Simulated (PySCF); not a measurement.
## Electronic structure of C6H9Ga (SMILES [GaH2]/[CH]=C1\C=CCC1) in real space

Input

```
{"job": {"kind": "uv", "xc": "CAM-B3LYP", "basis": "def2-SVPD", "nstates": 8, "ntriplets": 3}, "charge": 0, "multiplicity": 1}
Ga     3.115293    -0.086395    -0.033035
C      1.360437    -0.946020     0.338068
C      0.176912    -0.346369     0.129699
C      0.001950     0.994954    -0.392363
C     -1.287639     1.313402    -0.488820
C     -2.177462     0.199477    -0.033099
C     -1.201888    -0.913781     0.386235
H      4.455640    -0.874585     0.245842
H      3.354559     1.366760    -0.603772
H      1.355885    -1.963139     0.737904
H      0.852081     1.611976    -0.653293
H     -1.692497     2.245134    -0.845058
H     -2.840795    -0.119024    -0.840705
H     -2.810985     0.524502     0.795480
H     -1.353707    -1.824845    -0.194186
H     -1.315382    -1.173102     1.439691
```

Command:

```sh
OMP_NUM_THREADS=1 python probes_run.py task.json out
```

Geometry: GFN2-xTB.

Computed with CAM-B3LYP/def2-SVPD, SCF density, gas phase in PySCF 2.14.0.

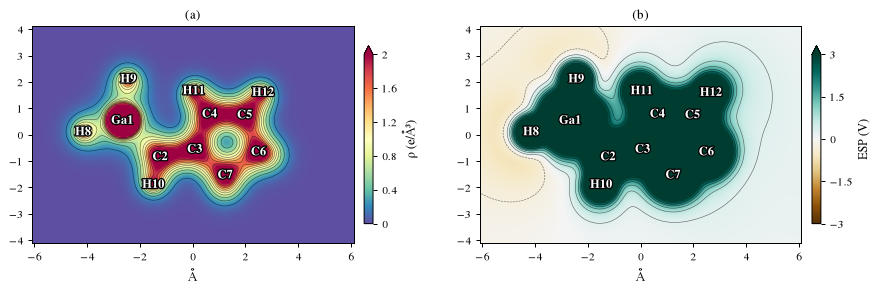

Figure 1. (a) electron density; (b) electrostatic potential on the plane of atoms C3, C4 and C5.

> Interpret the plot.

The section cuts through Ga, C and H sites. C–C (1.33 Å): ρ is about 2.3 e/Å³ halfway. C–Ga (1.99 Å): ρ at the midpoint is about 0.77 e/Å³. C–H (1.08 Å): ρ is about 2 e/Å³ halfway. C–C (1.45 Å): ρ is about 1.9 e/Å³ halfway. C–C (1.50 Å): ρ at the midpoint is about 1.8 e/Å³. In this plane, outside the dense part of the molecule, the potential is most negative (−0.7 V) near H8.

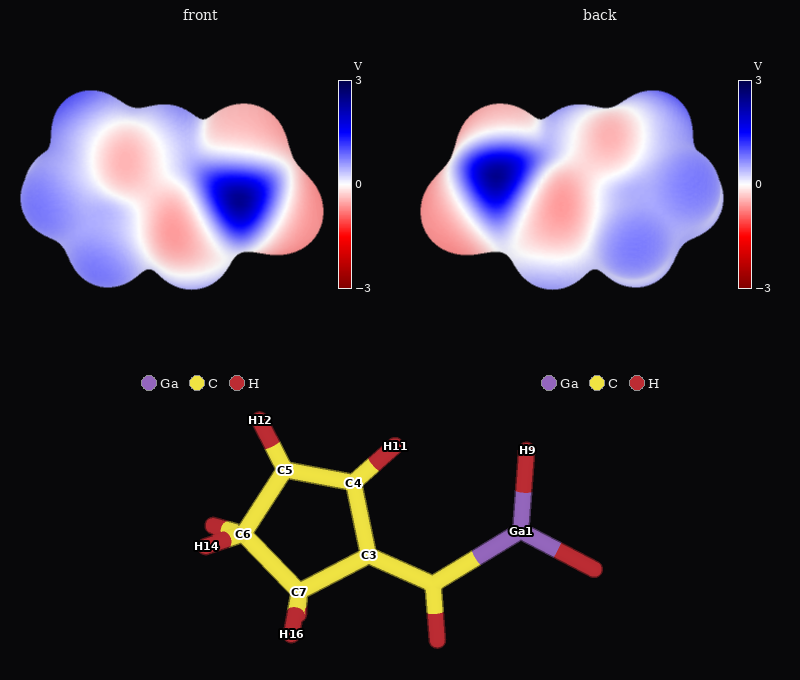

Figure 2. The electrostatic potential painted on the density surface at 0.002 e/bohr³, seen from the front and from behind; red is negative and blue positive. The bare structure is drawn below in the same view.

> Where is the surface potential most negative and most positive?

The most negative region (about −0.6 V) lies over H8, the most positive (about +2.3 V) over Ga1.

> How polar is the molecule by this calculation?

Its dipole moment is 2.40 D.

The TDDFT CAM-B3LYP/def2-SVPD run behind this (16 atoms in its input) took 1.7 min on one thread of Arm Neoverse V1, with a peak memory of 1 GiB. The host was shared, so the time is rough.
